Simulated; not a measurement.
**Quasiparticle gap of Al2Se3 (alpha (ferroelectric) quintuple layer)**

Wanted: the fundamental gap of Al2Se3 (alpha (ferroelectric) quintuple layer) with a many-body correction, and what it costs.

Main program and level: unnamed code; PBE, then G0W0 on it, plane waves, PAW.

## (1) The structure

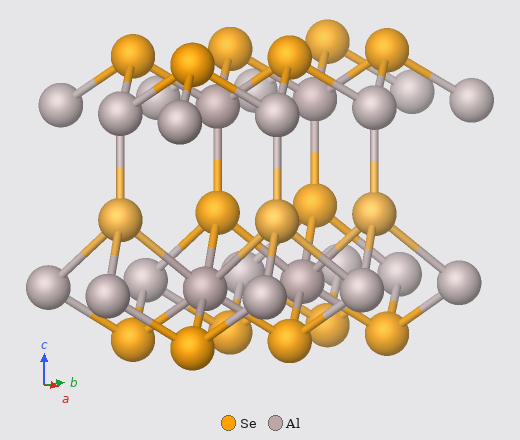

The starting structure, seen from the side, with the c axis up (selenium orange, aluminium light grey). 1×2×1 cells are drawn. Some periodic images of atoms are drawn too.

The cell holds 5 atoms: 3 Se and 2 Al. Cell: a = 3.790 Å, b = 3.790 Å, c = 40.800 Å, α = 90.0°, β = 90.0°, γ = 120.0°. Vacuum lies along c.

The start is a generated structure, not a measured one. The Coulomb interaction is cut off across the vacuum.

## (2) Relaxation

A relaxation at this level of theory: leftover forces would pass straight into the levels.

This step: DFT, PBE, plane waves, PAW; PAW set soft_1.

Input file input.yaml:

```yaml
crystal:
  lattice:
    - [3.79, 0.0, 0.0]
    - [-1.895, 3.2822362803, 0.0]
    - [0.0, 0.0, 40.8]
  atoms:
    - { symbol: Se, position: [0.0, 0.0, 0.5833333333] }
    - { symbol: Al, position: [0.3333333333, 0.6666666667, 0.5526960784] }
    - { symbol: Se, position: [0.3333333333, 0.6666666667, 0.4901960784] }
    - { symbol: Al, position: [0.6666666667, 0.3333333333, 0.4485294118] }
    - { symbol: Se, position: [0.0, 0.0, 0.4166666667] }
  periodic: [true, true, false]
kpoints:
  mp_grid: { grid: [6, 6, 1] }
hamiltonian:
  xc: pbe
  pseudopotentials: { kind: paw, paw: { folder: soft_1 } }
scf:
  occupations: { method: fermi_dirac, width: 0.02 }
relax:
  f_tol: 0.01
  max_steps: 100
  cell: {}
```

On the command line:

```
$ dft run input.yaml --threads 4 --pin off --max-ram 17510MiB --backend cpu --events-out ev --progress --plain --runs-dir out
```

Numbers of over 12 decimals in the logs are rounded to 6 here.

Log:

```text
Engine: dft, aarch64-unknown-linux-gnu
Pseudopotentials: kind: paw
Pseudopotential: Se, paw, valence charge 16, recommended cutoff 420 eV (normal), soft_1/Se.paw
Pseudopotential: Al, paw, valence charge 3, recommended cutoff 420 eV (normal), soft_1/Al.paw
Functional definition: PBE
  parameter kappa = 0.804
  parameter beta = 0.066725
  exchange = pbe_x(kappa = kappa, mu = beta*pi^2/3)
  correlation = pbe_c(beta = beta)
Crystal: 5 atoms, lattice volume = 507.539 Å³
Basis set: ecut = 420 eV, 9941 PW (Γ), exchange–correlation on 54×54×576 points (8 copies of the dense FFT grid, shifted against one another)
Bands: 33, of which v1, the nominal top of the filled ones, is band 27 counted from 1 (26 counted from 0)
Symmetry: 6 space group operations
Space group: P3m1 (ITA 156), of the structure as read, at distance tolerance 8.0e-5 Å
k-points: 7 of 36 (time reversal used)
Non-local potential: Se, projectors of the file, l = 0: 2, l = 1: 2, l = 2: 3, l = 3: 1
Non-local potential: Al, projectors of the file, l = 0: 2, l = 1: 2, l = 2: 1
PAW form: soft (Blöchl's): semilocal exchange-correlation on the pseudo side does not see the compensation charge
PAW one-centre angular grid: Se, 590 points (default); XC on 64 Gauss nodes
PAW one-centre angular grid: Al, 110 points (default); XC on 64 Gauss nodes
Initial density: superposition of atomic densities (neutral atoms: chi_scale 0, normalization atom)
Initial wavefunctions: pseudopotential atomic-orbital guess
Functional: x = pbe(κ = 0.804, μ = 0.219515), c = pbe(β = 0.066725)
SCF iter   1: F=—  HF=-17486.715929 eV  |F-HF|=—  |Δ(HF+E_count)|=         —  Δρ=1.58e-2  dr2=3.43e0  ethr=3.10e-3  ⟨swp⟩=14.0  Hψ=1403  notcnv=0
preconditioner: auto → Resta (q_TF=auto, 1.878 Å⁻¹)  ε∞=1.7  [insulator: Δε(μ)=2.134 eV  Ē_g=9.560 eV  σ=0.020 eV  W_gap=1.00  n_scr=24 (ndim 8)  ℏωp=8.1 eV  f_vac=0.735  D(μ)=0.00/eV (n_scr^D=0)  ε∞_Penn≈1.7  vacuum switching on, ρ_ref=6.6e-3 e/Å³]
SCF iter   2: F=—  HF=-17487.109434 eV  |F-HF|=—  |Δ(HF+E_count)|=   3.94e-1  Δρ=1.45e-2  dr2=4.01e1  ethr=3.10e-3  ⟨swp⟩=4.7  Hψ=453  notcnv=0  defer=9  recentre
preconditioner: auto → LDOS  [insulator: Δε(μ)=0.359 eV  Ē_g=7.568 eV  σ=0.020 eV  W_gap=0.73  n_scr=24 (ndim 8)  ℏωp=7.7 eV  f_vac=0.738  D(μ)=4.28/eV (n_scr^D=16)  ε∞_Penn≈2.0  β→1.0]
SCF iter   3: F=—  HF=-17486.426595 eV  |F-HF|=—  |Δ(HF+E_count)|=   6.83e-1  Δρ=1.20e-2  dr2=2.14e0  ethr=3.10e-3  ⟨swp⟩=4.9  Hψ=470  notcnv=0  defer=7
SCF iter   4: F=—  HF=-17486.152451 eV  |F-HF|=—  |Δ(HF+E_count)|=   2.74e-1  Δρ=7.50e-3  dr2=6.66e-1  ethr=3.10e-3  ⟨swp⟩=2.3  Hψ=346  notcnv=0  defer=12
SCF iter   5: F=—  HF=-17486.040487 eV  |F-HF|=—  |Δ(HF+E_count)|=   1.12e-1  Δρ=1.56e-3  dr2=9.60e-2  ethr=1.23e-3  ⟨swp⟩=3.4  Hψ=426  notcnv=0  defer=13
SCF iter   6: F=—  HF=-17486.031906 eV  |F-HF|=—  |Δ(HF+E_count)|=   8.58e-3  Δρ=7.50e-4  dr2=4.98e-2  ethr=1.78e-4  ⟨swp⟩=4.1  Hψ=423  notcnv=0  defer=13
SCF iter   7: F=—  HF=-17486.028470 eV  |F-HF|=—  |Δ(HF+E_count)|=   3.44e-3  Δρ=3.63e-4  dr2=1.18e-2  ethr=9.21e-5  ⟨swp⟩=3.4  Hψ=332  notcnv=0  defer=12
SCF iter   8: F=—  HF=-17486.027721 eV  |F-HF|=—  |Δ(HF+E_count)|=   7.49e-4  Δρ=1.96e-4  dr2=4.29e-3  ethr=2.18e-5  ⟨swp⟩=2.1  Hψ=311  notcnv=0  defer=12
SCF iter   9: F=—  HF=-17486.027329 eV  |F-HF|=—  |Δ(HF+E_count)|=   3.92e-4  Δρ=8.19e-5  dr2=4.84e-4  ethr=7.94e-6  ⟨swp⟩=2.9  Hψ=325  notcnv=0  defer=12
SCF iter  10: F=—  HF=-17486.027293 eV  |F-HF|=—  |Δ(HF+E_count)|=   3.56e-5  Δρ=2.98e-5  dr2=2.43e-5  ethr=8.97e-7  ⟨swp⟩=2.3  Hψ=321  notcnv=0  defer=12
SCF iter  11: F=—  HF=-17486.027366 eV  |F-HF|=—  |Δ(HF+E_count)|=   7.24e-5  Δρ=8.87e-6  dr2=4.04e-7  ethr=4.51e-8  ⟨swp⟩=2.7  Hψ=317  notcnv=0  defer=12
SCF iter  12: F=—  HF=-17486.027366 eV  |F-HF|=—  |Δ(HF+E_count)|=   5.79e-7  Δρ=2.81e-6  dr2=2.62e-7  ethr=1.85e-10  ⟨swp⟩=7.0  Hψ=974  notcnv=0
SCF iter  13: F=-17486.027366 eV  HF=-17486.027366 eV  |F-HF|=5.71e-8  |Δ(HF+E_count)|=   1.21e-7  Δρ=1.33e-6  dr2=6.96e-8  ethr=1.85e-10  ⟨swp⟩=3.9  Hψ=819  notcnv=0
SCF 1 converged in 13 iterations: F = -17486.027366 eV  dr2 = 6.96e-8
  greatest PAW one-centre occupation: 1.000 electrons in one spin orbital (limit 2), on the Se atom at site 2 (counted from 0), in its partial waves of l = 2
relax step   1: F+E_penalty+E_count = -17486.02736630 eV  Δ(F+E_penalty+E_count) = +0.000e0 eV  max|allowed force component| = 8.961e-1 eV/Å  Δτ_max = 0.0000 Å  P = -1.621 N/m  Ω = 507.539 Å³  fix = [c, alpha, beta]  reactions: c +0.000 N/m  (13 SCF iters, dr2 threshold 1.00e-7 eV, accepted)
[...]
relax step   2: F+E_penalty+E_count = -17486.33758869 eV  Δ(F+E_penalty+E_count) = -3.102e-1 eV  max|allowed force component| = 3.624e-1 eV/Å  Δτ_max = 0.1948 Å  P = -0.522 N/m  Ω = 506.866 Å³  energy of the carried Pulay correction = +1.272e-5 eV  fix = [c, alpha, beta]  reactions: c -0.000 N/m  (8 SCF iters, dr2 threshold 5.00e-7 eV, accepted)
[...]
relax step   3: F+E_penalty+E_count = -17486.36497019 eV  Δ(F+E_penalty+E_count) = -2.738e-2 eV  max|allowed force component| = 4.780e-1 eV/Å  Δτ_max = 0.1219 Å  P = +0.195 N/m  Ω = 506.029 Å³  energy of the carried Pulay correction = +2.860e-5 eV  fix = [c, alpha, beta]  reactions: c +0.000 N/m  (8 SCF iters, dr2 threshold 5.00e-7 eV, accepted)
[...]
relax step   4: F+E_penalty+E_count = -17486.36784440 eV  Δ(F+E_penalty+E_count) = -2.874e-3 eV  max|allowed force component| = 2.856e-1 eV/Å  Δτ_max = 0.0311 Å  P = -0.314 N/m  Ω = 511.411 Å³  energy of the carried Pulay correction = -7.294e-5 eV  fix = [c, alpha, beta]  reactions: c -0.000 N/m  (7 SCF iters, dr2 threshold 5.00e-7 eV, accepted)
[...]
relax step   5: F+E_penalty+E_count = -17486.37538565 eV  Δ(F+E_penalty+E_count) = -7.541e-3 eV  max|allowed force component| = 1.912e-2 eV/Å  Δτ_max = 0.0242 Å  P = -0.051 N/m  Ω = 507.883 Å³  energy of the carried Pulay correction = -6.502e-6 eV  fix = [c, alpha, beta]  reactions: c -0.000 N/m  (7 SCF iters, dr2 threshold 5.00e-7 eV, accepted)
[...]
relax step   6: F+E_penalty+E_count = -17486.37543387 eV  Δ(F+E_penalty+E_count) = -4.821e-5 eV  max|allowed force component| = 4.182e-3 eV/Å  Δτ_max = 0.0015 Å  P = -0.007 N/m  Ω = 507.459 Å³  energy of the carried Pulay correction = +1.503e-6 eV  fix = [c, alpha, beta]  reactions: c -0.000 N/m  (6 SCF iters, dr2 threshold 2.28e-8 eV, accepted)
[...]
relax step   7: F+E_penalty+E_count = -17486.37543330 eV  Δ(F+E_penalty+E_count) = +5.700e-7 eV  max|allowed force component| = 4.169e-3 eV/Å  Δτ_max = 0.0000 Å  P = -0.006 N/m  Ω = 507.459 Å³  fix = [c, alpha, beta]  reactions: c -0.000 N/m  stress off target by 6.45e-3 N/m on what of the cell is left free  SCF on the basis re-selected at this cell (its energy is not comparable with the rows above)  (8 SCF iters)
basis re-selected at this cell: Δ(F+E_penalty+E_count) = +5.700e-7 eV, ΔP = +0.001 N/m vs the last step (what re-selecting the basis moved, of the pressure what is left beyond the Pulay correction that the steps carried, after the strain that the cell walked since its last selection, with what the two solves' SCF thresholds leave and, on support functions, any second-order correction that the steps lacked; it is no m [...]
SCF converged after 8 iterations
Free energy (F): -17486.375433 eV
Harris-Foulkes:  -17486.375433 eV  (|F-HF|=1.56e-10)
Internal energy: -17486.375433 eV  (E = F + TS)
E sigma→0 (E₀):  -17486.375433 eV
Fermi energy:    -4.769758 eV
--- Per-component energies (eV) ---
  E_band       = -1836.331966
  E_kinetic    = 378.812241
  E_local      = -162956.047369  (includes V_loc(G=0)·N_el)
  E_nonlocal   = -1044.906595
  E_hartree    = 81343.490755
  E_xc         = -331.379729
  E_vxc        = -330.389812  (∫ρ·V_xc dr)
  E_paw        = -7328.415548  (= ΣΔE_a)
  E_vpaw       = -570.781229  (= ΣTr[D̂ρ^β])
  E_aug_tail   = -0.001100  (compensation charges beyond the density's cutoff)
  E_ewald      = 72452.071911
  E_smearing   = -0.000000  (= −TS)
  E_closure    = 0.000000  (closes the sum)
  Σ components = -17486.375433   (vs F -17486.375433, Δ=0.00e0)
--- Forces (eV/Å), atoms counted from 1 ---
  atom   1  Se     0.00000000     0.00000000    -0.00167702
  atom   2  Al    -0.00000000    -0.00000000     0.00416857
  atom   3  Se     0.00000000     0.00000000    -0.00029523
  atom   4  Al     0.00000000     0.00000000     0.00043279
  atom   5  Se    -0.00000000    -0.00000000    -0.00263032
  max |Σ_I F_I| component: 1.22e-6 eV/Å
--- 2D stress c σ (N/m, compression-positive) ---
       -0.006446       0.000000       0.000000
        0.000000      -0.006446       0.000000
        0.000000       0.000000      -0.000000
  P = ½ c Tr σ = -0.0064 N/m
--- Relaxed structure (6 steps of the walk, 6 accepted, 1 SCFs on fresh bases) ---
  F+E_penalty+E_count = -17486.37543330 eV   max|allowed force component| = 4.169e-3 eV/Å   (the final SCF, on the basis selected at the relaxed cell)
  cell:  # Å, volume = 507.4593 Å³
    - [3.789703, 0.0, 0]
    - [-1.894852, 3.281979, 0]
    - [0, 0, 40.8]
  atoms:
    - { symbol: Se, position: [-1.4802973661453342e-17, -3.3306690739077814e-17, 0.576187] }
    - { symbol: Al, position: [0.333333, 0.666667, 0.548455] }
    - { symbol: Se, position: [0.333333, 0.666667, 0.491404] }
    - { symbol: Al, position: [0.666667, 0.333333, 0.452640] }
    - { symbol: Se, position: [-1.4802973661453342e-17, -3.3306690739077814e-17, 0.422735] }
```

Run time: 21 s. Hardware: 4 threads of Arm Neoverse V1, shared host; peak memory 0.76 GiB; 76 s of CPU time.

Relaxation path:

```tsv
step	energy less that of the first step (eV)	largest force component (eV/Å)	volume (Å³)
1	0.0000	0.8961	507.54
2	-0.3102	0.3624	506.87
3	-0.3376	0.4780	506.03
4	-0.3405	0.2856	511.41
5	-0.3480	0.0191	507.88
6	-0.3481	0.0042	507.46
7*	-0.3481	0.0042	507.46
```

Relaxation steps marked * repeat the geometry before them on a plane-wave basis chosen anew for their cell, so energy and pressure can jump there.

Forces are held to the 6 operations that the run works with; a distortion that breaks them can't arise in this run.

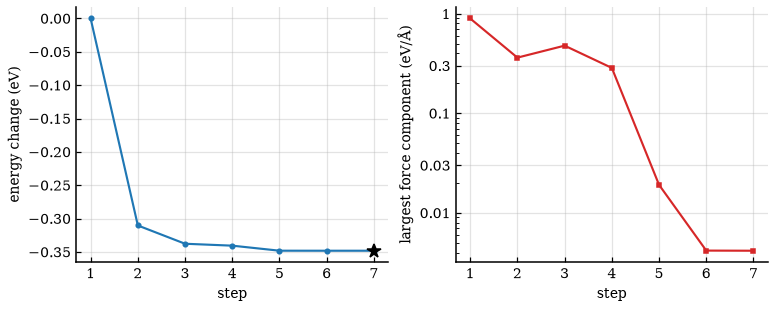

Energy and largest force along the relaxation. Stars mark steps on a basis chosen anew.

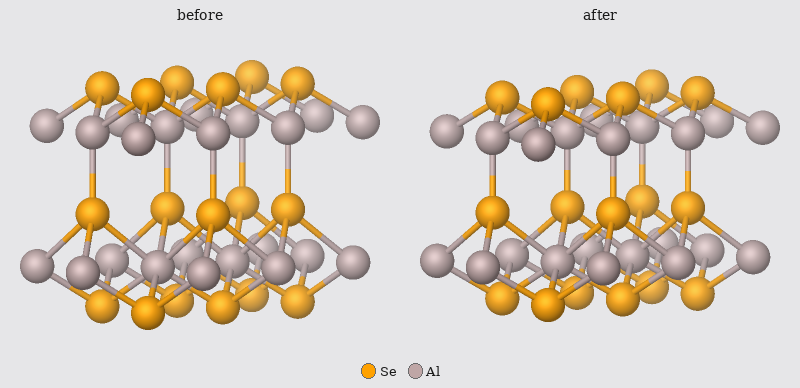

The structure before and after the relaxation, drawn at the same scale.

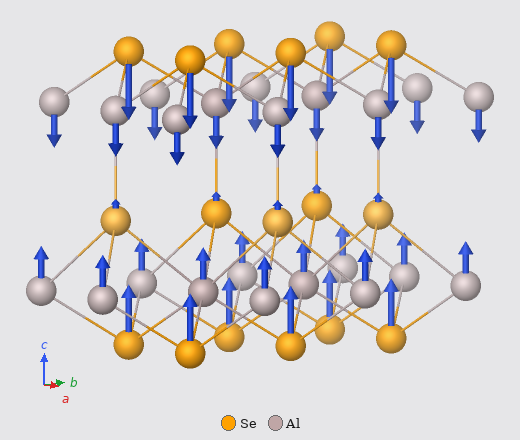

Displacements in the relaxation, exaggerated, measured against the changing cell; the longest in the cell stands for 0.29 Å. 1×2×1 cells are drawn. Some periodic images of atoms are drawn too.

```tsv
cell as run	before	after	change
a (Å)	3.790	3.790	-0.0 %
b (Å)	3.790	3.790	-0.0 %
```

The atoms that moved most (Å, along periodic axes as changes of fractional coordinates times the final cell, across vacuum about the mean position):

```tsv
atom	dx	dy	dz	length
Se1	0.000	0.000	-0.292	0.292
Se5	0.000	0.000	0.248	0.248
Al2	0.000	0.000	-0.173	0.173
Al4	0.000	0.000	0.168	0.168
Se3	0.000	0.000	0.049	0.049
```

The relaxed structure:

```xyz
5
Lattice="3.7897 0.0000 0.0000 -1.8949 3.2820 0.0000 0.0000 0.0000 40.8000" Properties=species:S:1:pos:R:3
Se    0.0000    0.0000   23.5084
Al    0.0000    2.1880   22.3770
Se    0.0000    2.1880   20.0493
Al    1.8949    1.0940   18.4677
Se    0.0000    0.0000   17.2476
```

## (3) The PBE band structure

The cheap functional maps the bands first; the places of the edges decide which points the dearer methods must see.

The cell differs from the one that the last finished run ended in (c 40.800 → 35.700 Å).

Input file input.yaml:

```yaml
crystal:
  lattice:
    - [3.7897032775, 0.0, 0.0]
    - [-1.8948516388, 3.2819793111, 0.0]
    - [0.0, 0.0, 35.7]
  atoms:
    - { symbol: Se, position: [0.0, 0.0, 0.587686756] }
    - { symbol: Al, position: [0.3333333333, 0.6666666667, 0.5559933346] }
    - { symbol: Se, position: [0.3333333333, 0.6666666667, 0.490792555] }
    - { symbol: Al, position: [0.6666666667, 0.3333333333, 0.4464901811] }
    - { symbol: Se, position: [0.0, 0.0, 0.412313244] }
  periodic: [true, true, false]
kpoints:
  mp_grid: { grid: [6, 6, 1] }
  band_path:
    path:
      - [0, 0, 0]
      - [0.5, 0, 0]
      - [0.3333333333333, 0.3333333333333, 0]
      - [0, 0, 0]
    npoints: 10
hamiltonian:
  xc: pbe
  pseudopotentials: { kind: paw, paw: { folder: soft_1 } }
scf:
  occupations: { method: fermi_dirac, width: 0.02 }
  n_extra_bands: 5
output:
  eigenvalues: true
  forces: true
  stress: true
  write_density: true
  write_potential: true
  elf: true
  volumetric_format: npy
```

Log:

```text
[...]
Crystal: 5 atoms, lattice volume = 444.027 Å³
Basis set: ecut = 420 eV, 8687 PW (Γ), exchange–correlation on 54×54×480 points (8 copies of the dense FFT grid, shifted against one another)
Bands: 32, of which v1, the nominal top of the filled ones, is band 27 counted from 1 (26 counted from 0)
Symmetry: 6 space group operations
[...]
k-points: 7 of 36 (time reversal used)
[...]
SCF iter   1: F=—  HF=-17486.974480 eV  |F-HF|=—  |Δ(HF+E_count)|=         —  Δρ=1.73e-2  dr2=2.73e0  ethr=3.10e-3  ⟨swp⟩=13.0  Hψ=1346  notcnv=0
[...]
SCF iter  10: F=-17486.375432 eV  HF=-17486.375432 eV  |F-HF|=1.30e-8  |Δ(HF+E_count)|=   2.12e-7  Δρ=2.63e-6  dr2=5.74e-8  ethr=1.85e-10  ⟨swp⟩=23.1  Hψ=2389  notcnv=0
SCF 1 converged in 10 iterations: F = -17486.375432 eV  dr2 = 5.74e-8
[...]
NSCF: frozen V_eff on 31 k-points
WARN: The input density's exchange-correlation potential varies sharply where the density is thin. Do not read a vacuum level from v_tot or v_xc, or from such a field of the output density. On a cell that repeats whose density bears no net charge and no dipole along the vacuum's axis use v_es (v_loc + v_h of the components); under efield.dipole_correction with no amplitude use v_es + v_field, which holds any external [...]
SCF converged after 10 iterations
Free energy (F): -17486.375432 eV
[...]
Internal energy: -17486.375432 eV  (E = F + TS)
E sigma→0 (E₀):  -17486.375432 eV
Fermi energy:    -4.769665 eV
[...]
--- Forces (eV/Å), atoms counted from 1 ---
  atom   1  Se     0.00000000     0.00000000    -0.00173321
  atom   2  Al    -0.00000000     0.00000000     0.00425402
  atom   3  Se    -0.00000000     0.00000000    -0.00036882
  atom   4  Al     0.00000000     0.00000000     0.00053826
  atom   5  Se     0.00000000    -0.00000000    -0.00270355
  max |Σ_I F_I| component: 1.33e-5 eV/Å
--- 2D stress c σ (N/m, compression-positive) ---
       -0.006292      -0.000000      -0.000000
        0.000000      -0.006292       0.000000
        0.000000       0.000000       0.000000
  P = ½ c Tr σ = -0.0063 N/m
--- Band table (eV; the first three rows and the last of 7) ---
  k-point 0: bands = [... 23 lower, -6.0448, -6.0448, -5.6887, -5.6887, -3.8823, -2.5872 (-2.5871°), -1.6458 (-1.6459°), -1.2850, ... 1 higher]
  k-point 1: bands = [... 23 lower, -6.7949, -6.6183, -6.3266, -5.6276, -2.9629, -2.1682 (-2.1682°), -1.6866 (-1.6866°), -0.8597, ... 1 higher]
  k-point 2: bands = [... 23 lower, -7.6650, -7.2767, -6.3984, -5.8708, -3.5986, -2.9513, -2.2713, -0.8844, ... 1 higher]
  k-point 6: bands = [... 23 lower, -8.2791, -8.1307, -7.5078, -5.9437, -3.3623, -2.3642, -0.8650, -0.7360, ... 1 higher]
  ° read free of the cell's end (the report's vacuum.weakly_bound_levels)
```

Elapsed: 8.6 s, on 4 threads; peak memory 0.8 GiB; 33 s of CPU time.

The column dr2 measures how far the density is from self-consistency, as an energy; F and HF (Harris–Foulkes) agree once it is small.

Numbers from this step:

```
filled bands                    : 27
gap                             : 1.690 eV
valence top at                  : k = (0.100, 0.000, 0.000)
conduction bottom at            : M
least direct gap                : 1.806 eV
cell height                     : 35.7 Å
thickness between outer atoms   : 6.261 Å
ionisation potential (top face) : 4.751 eV
electron affinity (top face)    : 3.061 eV
```

The gap is indirect, with the least direct gap 0.12 eV higher.

Electronic bands along the path, in eV, zero at the top of the highest nominally filled band:

```tsv
point	band 24	band 25	band 26	band 27	band 28	band 29	band 30	band 31
Γ	-0.43	-0.43	-0.07	-0.07	1.73	3.03	3.97	4.33
M	-2.33	-1.91	-0.78	-0.40	1.69	2.18	2.78	4.54
K	-2.66	-2.52	-1.89	-0.33	2.25	3.25	4.75	4.88
Γ	-0.43	-0.43	-0.07	-0.07	1.73	3.03	3.97	4.33
```

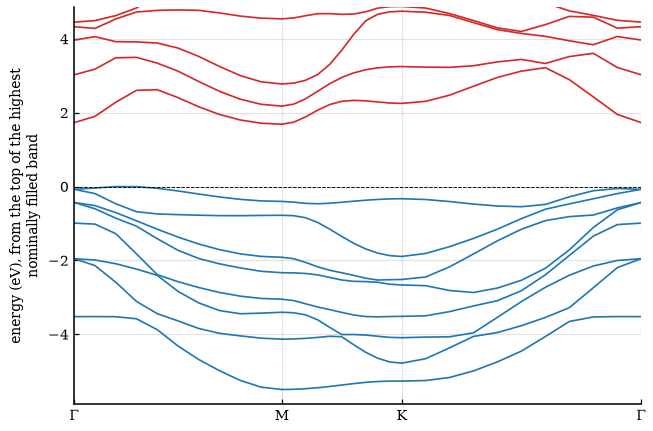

Electronic bands along the path; lines of filled and empty bands in two colours.

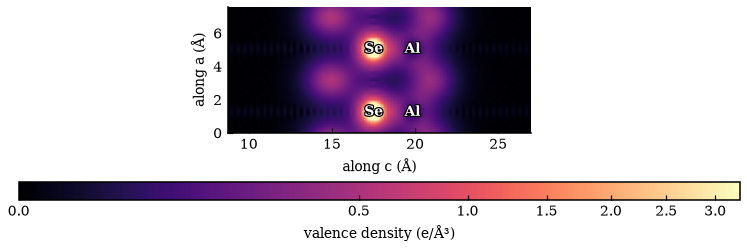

Valence density in the ca plane at fractional y = 0.667, with atoms of Al and Se within 0.2 Å of it. It is the smooth field of the valence electrons, not physical close to the nuclei. The colour scale is stretched toward low values. The far vacuum is left out of the map.

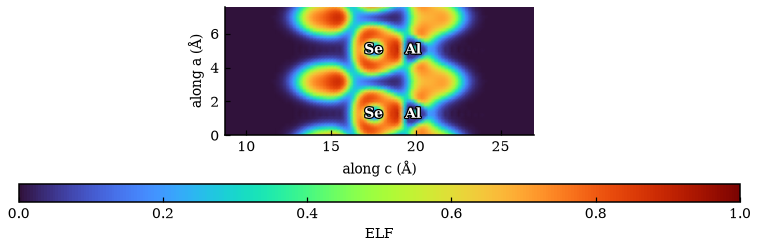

ELF in the ca plane at fractional y = 0.667, with atoms of Al and Se within 0.2 Å of it. It is the smooth field of the valence electrons, not physical close to the nuclei. The far vacuum is left out of the map.

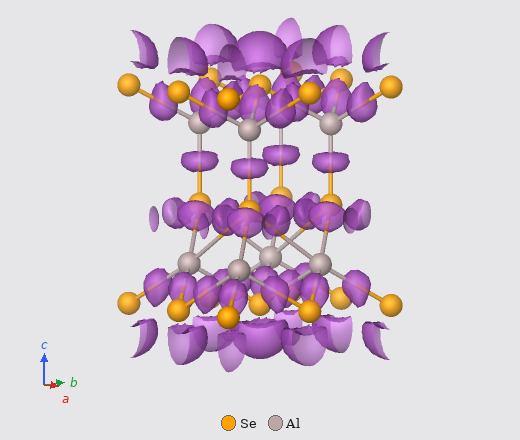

Surface of ELF = 0.81. 2×2×1 cells are drawn. Bonds to atoms that aren't drawn are left out.

(Part 1 of 2 ends here.)

[Paths, hosts, dates, memory and timing lines, banners, echoed tables and standing remarks are left out of the program output.]

[Logs are printed without paths, hosts, clocks, repeated set-up lines and the standing remarks that a program may print on its own settings, such as how far it seeks lower states.]

[Runs of the session that timed out or met a known fault of the program may be left out.]

[Cells called generated may have been cut or substituted from an entry of the Crystallography Open Database or the Materials Project.]

[Hosts, paths, dates, database ids (printed as entryN), source tags and the programs' standing remarks are cut or masked in the printed files.]
